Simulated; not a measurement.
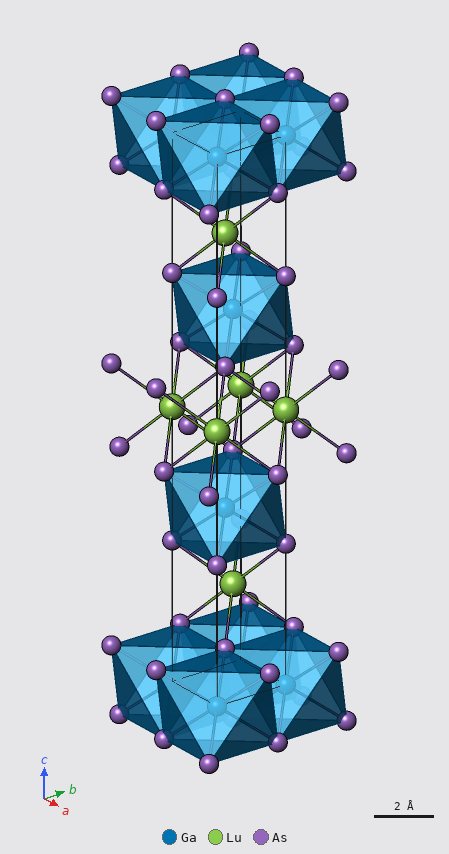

We look at a polyhedral model of the crystal slightly off an axis. Lines trace the edges of the conventional unit cell. Some atoms of the next cells are drawn as well.

LuGaAs2, space group R-3m (No. 166), a = 3.901 Å, b = 3.901 Å, c = 19.268 Å, α = 90.00°, β = 90.00°, γ = 120.00°. The structure was taken from a structure type filled with these elements by a generator (whether the compound takes this form wasn't checked). Earlier steps of the study may have refined or changed the cell and positions. It went into a calculation with the program.

This one geometry was computed with an electronic-structure code (DFT, plane waves, PAW) at three levels of theory: PBE with spin-orbit coupling, r2SCAN and PBE. It was relaxed beforehand with r2SCAN.

Q: Which level gives the highest pressure at this volume, and what does that say about its equilibrium volume?

A: Highest: PBE with spin-orbit coupling (1.8 GPa) and PBE (2.0 GPa), which points to the largest equilibrium volume. Lowest, with the smallest volume: r2SCAN (0.0 GPa). Levels within 0.5 GPa of each other can't be told apart.

Q: How does the band gap change with the level of theory?

A: All levels give a metal.

Q: Collect the results in a table.

A:
| level | cutoff (eV) | k-mesh of the run's cell | gap (eV) | pressure (GPa) |
| --- | --- | --- | --- | --- |
| PBE with spin-orbit coupling | 420 | 8×8×8 | metal | 1.8 |
| r2SCAN | 500 | 8×8×8 | metal | 0.0 |
| PBE | 420 | 8×8×8 | metal | 2.0 |

Gaps are taken on the k-mesh, the band path or extra points of each run.

Cost: 3 timed runs behind this (inputs of 4 atoms) needed 21 s to 2.4 min of wall time each, on 2 threads of Arm Neoverse N1. Among them: PBE band structure, 21 s; r2SCAN single point, 40 s. Launch command: `dft run input.yaml --threads 2 --pin off --max-ram 2211MiB --backend cpu --events-out ev --progress --plain --runs-dir out`. This isn't a like-for-like benchmark. The hosts were shared, so the times are rough. The program was a development build.
